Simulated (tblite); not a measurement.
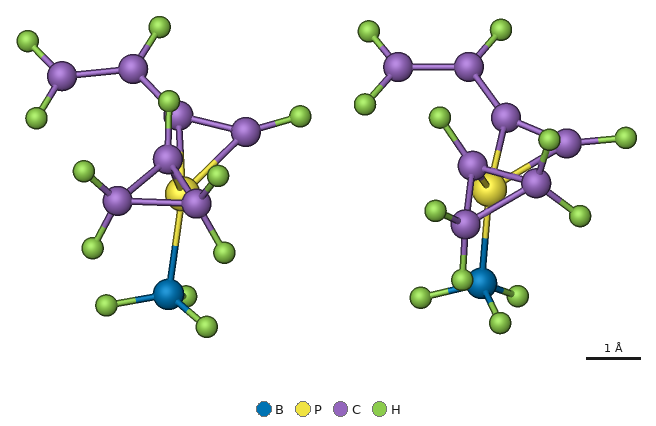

Two geometries of C7H12BP, drawn at one scale. One is the start of a relaxation, the other its converged end. The picture is a ball-and-stick view, seen from a free direction.

All numbers below come from GFN2-xTB geometry optimisation, gas phase in tblite. 

### Which one is relaxed?

The left one is the relaxed one. After 144 geometry steps the energy has fallen by 60.9 kJ/mol. The largest move after the best rigid fit is that of an H atom, 1.13 Å. Largest moves by element: H 1.13 Å, C 0.63 Å, P 0.42 Å, B 0.35 Å. Among the contacts that change: B–P 1.865 → 1.949 Å, C–C 1.485 → 1.425 Å, C–P 1.790 → 1.836 Å, C–C 1.528 → 1.490 Å. Bond angles that change, for instance: B–P–C 112.9° → 126.4°, C–P–C 118.1° → 105.4°, P–B–H 114.4° → 103.3°. Among other motions, torsion angles change about C–P by about 45°. Cost: 2.2 s on 1 thread of Intel(R) Xeon(R) Platinum 8488C, on a shared host.
